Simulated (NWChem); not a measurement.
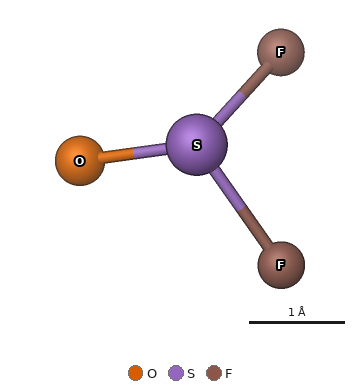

**Figure 1.** The structure as given in the input (ball-and-stick view, seen at a tilt). Bond lengths as drawn: F–S 1.59 Å and O–S 1.42 Å.

**Single-point calculation of SOF$_{2}$**

System: SOF$_{2}$.
Method: SVWN5/pcseg-1, RKS (NWChem 7.3.0).

## The input
```
echo
start struct
title "F2OS"
memory stack 880 mb heap 220 mb global 1100 mb

geometry units atomic noautosym nocenter noautoz
   O    0.04042124   8.80207973  -5.37617634
   S   -1.54315035   6.99688105  -4.18305995
   F    0.02634278   4.44265163  -4.05425622
   F   -3.38293102   5.94468155  -6.30728219
end

basis spherical bse
   O library pcseg-1
   S library pcseg-1
   F library pcseg-1
end

dft
   xc slater vwn_5
   grid fine
   convergence energy 1e-08
   maxiter 100
   mulliken
   print low
end

task dft energy
```

Hardware: 1 thread of AMD EPYC (Zen 4), 16 GiB of memory available, shared host.

Run as:
```bash
nwchem struct.nw > struct.out
```

## Output
```
============================== echo of input deck ==============================
echo
start struct
title "F2OS"
memory stack 880 mb heap 220 mb global 1100 mb

geometry units atomic noautosym nocenter noautoz
   O    0.04042124   8.80207973  -5.37617634
   S   -1.54315035   6.99688105  -4.18305995
   F    0.02634278   4.44265163  -4.05425622
   F   -3.38293102   5.94468155  -6.30728219
end

basis spherical bse
   O library pcseg-1
   S library pcseg-1
   F library pcseg-1
end

dft
   xc slater vwn_5
   grid fine
   convergence energy 1e-08
   maxiter 100
   mulliken
   print low
end

task dft energy
================================================================================

             Northwest Computational Chemistry Package (NWChem) 7.3.0
             --------------------------------------------------------

           Job information
           ---------------

    nwchem branch   = 7.3.0
    use scalapack   = T
    input           = struct.nw
    prefix          = struct.
    data base       = ./struct.db
    status          = startup
    nproc           =        1

           Memory information
           ------------------

    heap     =     28835836 doubles =      220.0 Mbytes
    stack    =    115343361 doubles =      880.0 Mbytes
    global   =    144179200 doubles =     1100.0 Mbytes (distinct from heap & stack)
    total    =    288358397 doubles =     2200.0 Mbytes
    verify   = yes
    hardfail = no

           Directory information
           ---------------------

  0 permanent = .
  0 scratch   = .

                                NWChem Input Module
                                -------------------

                                       F2OS
                                       ----

                             Geometry "geometry" -> ""
                             -------------------------

 Output coordinates in a.u. (scale by  1.000000000 to convert to a.u.)

  No.       Tag          Charge          X              Y              Z
 ---- ---------------- ---------- -------------- -------------- --------------
    1 O                    8.0000     0.04042124     8.80207973    -5.37617634
    2 S                   16.0000    -1.54315035     6.99688105    -4.18305995
    3 F                    9.0000     0.02634278     4.44265163    -4.05425622
    4 F                    9.0000    -3.38293102     5.94468155    -6.30728219

      Atomic Mass
      -----------

      O                 15.994910
      S                 31.972070
      F                 18.998400

 Effective nuclear repulsion energy (a.u.)     193.9295147502

            Nuclear Dipole moment (a.u.)
            ----------------------------
        X                 Y               Z
 ---------------- ---------------- ----------------
   -54.5763298400   275.8527332600  -203.1922156100

            XYZ format geometry
            -------------------
     4
 geometry
 O                     0.02139000     4.65786034    -2.84495021
 S                    -0.81660006     3.70259027    -2.21358016
 F                     0.01394000     2.35095017    -2.14542015
 F                    -1.79017013     3.14579023    -3.33767024

 ==============================================================================
                                internuclear distances
 ------------------------------------------------------------------------------
       center one      |      center two      | atomic units |       a.u.
 ------------------------------------------------------------------------------
    2 S                |   1 O                |     2.68141  |     2.68141
    3 F                |   2 S                |     3.00066  |     3.00066
    4 F                |   2 S                |     3.00071  |     3.00071
 ------------------------------------------------------------------------------
                         number of included internuclear distances:          3
 ==============================================================================

 ==============================================================================
                                 internuclear angles
 ------------------------------------------------------------------------------
        center 1       |       center 2       |       center 3       |  degrees
 ------------------------------------------------------------------------------
    1 O                |   2 S                |   3 F                |   106.46
    1 O                |   2 S                |   4 F                |   106.45
    3 F                |   2 S                |   4 F                |    93.01
 ------------------------------------------------------------------------------
                            number of included internuclear angles:          3
 ==============================================================================

                      Basis "ao basis" -> "" (spherical)
                      -----
  [basis functions not shown]

 Summary of "ao basis" -> "" (spherical)
 ------------------------------------------------------------------------------
       Tag                 Description            Shells   Functions and Types
 ---------------- ------------------------------  ------  ---------------------
 O                          pcseg-1                  6       14   3s2p1d
 S                          pcseg-1                  8       18   4s3p1d
 F                          pcseg-1                  6       14   3s2p1d

                                 NWChem DFT Module
                                 -----------------

                                       F2OS

  Caching 1-el integrals
   Time after variat. SCF:      0.2

     ---------------------------------------------
      Total Density - Mulliken Population Analysis
     ---------------------------------------------

    Atom       Charge   Shell Charges
 -----------   ------   -------------------------------------------------------
    1 O    8     8.82   2.00  0.95  0.88  3.13  1.83  0.02
    2 S   16    14.21   2.00  2.00  1.11  0.59  5.99  1.91  0.28  0.32
    3 F    9     9.49   2.00  0.96  0.97  3.52  2.03  0.01
    4 F    9     9.49   2.00  0.96  0.97  3.52  2.03  0.01
   Time prior to 1st pass:      0.2

           Memory utilization after 1st SCF pass:
           Heap Space remaining (MW):        0.00                  46
          Stack Space remaining (MW):      115.34           115342908

   convergence    iter        energy       DeltaE   RMS-Dens  Diis-err    time
 ---------------- ----- ----------------- --------- --------- ---------  ------
 d= 0,ls=0.0,diis     1   -669.6620125081 -8.64D+02  5.01D-02  2.11D+00     0.5
 d= 0,ls=0.0,diis     2   -668.7429945926  9.19D-01  3.91D-02  1.10D+01     0.8
 d= 0,ls=0.0,diis     3   -669.7679118305 -1.02D+00  1.25D-02  9.73D-01     1.1
 d= 0,ls=0.0,diis     4   -669.8420176152 -7.41D-02  4.62D-03  2.37D-01     1.4
 d= 0,ls=0.0,diis     5   -669.8616012027 -1.96D-02  1.22D-03  1.21D-02     1.7
  Resetting Diis
 d= 0,ls=0.0,diis     6   -669.8626226962 -1.02D-03  2.19D-04  1.51D-04     1.9
 d= 0,ls=0.0,diis     7   -669.8626401713 -1.75D-05  5.99D-05  2.81D-06     2.2
 d= 0,ls=0.0,diis     8   -669.8626389262  1.25D-06  4.28D-05  1.63D-05     2.5
 d= 0,ls=0.0,diis     9   -669.8626404091 -1.48D-06  1.16D-05  7.33D-07     2.8
 d= 0,ls=0.0,diis    10   -669.8626404848 -7.57D-08  1.53D-06  2.34D-08     3.1
 d= 0,ls=0.0,diis    11   -669.8626404870 -2.16D-09  2.23D-07  7.33D-10     3.4

         Total DFT energy =     -669.862640486962
      One electron energy =    -1315.607955708871
           Coulomb energy =      503.876778313811
    Exchange-Corr. energy =      -52.060977842105
 Nuclear repulsion energy =      193.929514750203

 Numeric. integr. density =       41.999999857647

     Total iterative time =      3.2s

     ---------------------------------------------
      Total Density - Mulliken Population Analysis
     ---------------------------------------------

    Atom       Charge   Shell Charges
 -----------   ------   -------------------------------------------------------
    1 O    8     8.31   1.99  0.93  0.90  2.89  1.58  0.02
    2 S   16    15.19   2.00  1.99  1.33  0.48  5.98  2.60  0.28  0.53
    3 F    9     9.25   1.99  0.95  0.99  3.40  1.90  0.01
    4 F    9     9.25   1.99  0.95  0.99  3.40  1.90  0.01

     -------------------------------------------
      Total Density - Lowdin Population Analysis
     -------------------------------------------

    Atom       Charge   Shell Charges
 -----------   ------   -------------------------------------------------------
    1 O    8     8.38   1.99  0.89  0.78  2.80  1.87  0.05
    2 S   16    15.16   2.00  1.95  0.95  0.64  5.88  2.29  0.76  0.69
    3 F    9     9.23   1.99  0.95  0.88  3.30  2.09  0.02
    4 F    9     9.23   1.99  0.95  0.88  3.30  2.09  0.02

 Task  times  cpu:        3.4s     wall:        3.4s
 Total times  cpu:        3.4s     wall:        3.4s
```

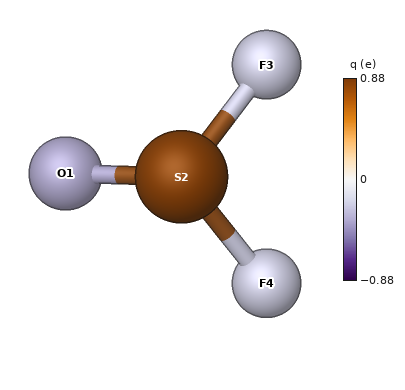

**Figure 2.** Löwdin charges, as the colour of each atom (ball-and-stick view, seen on its broad side; atoms are numbered from 1 in the order of the input). By element: O −0.38, S +0.84 and F −0.23 e.

## Summary

| quantity | value |
| --- | --- |
| outcome | converged |
| total energy | −669.862640 hartree |
| wall time | 4.2 s |
| peak memory | 0.11 GiB |
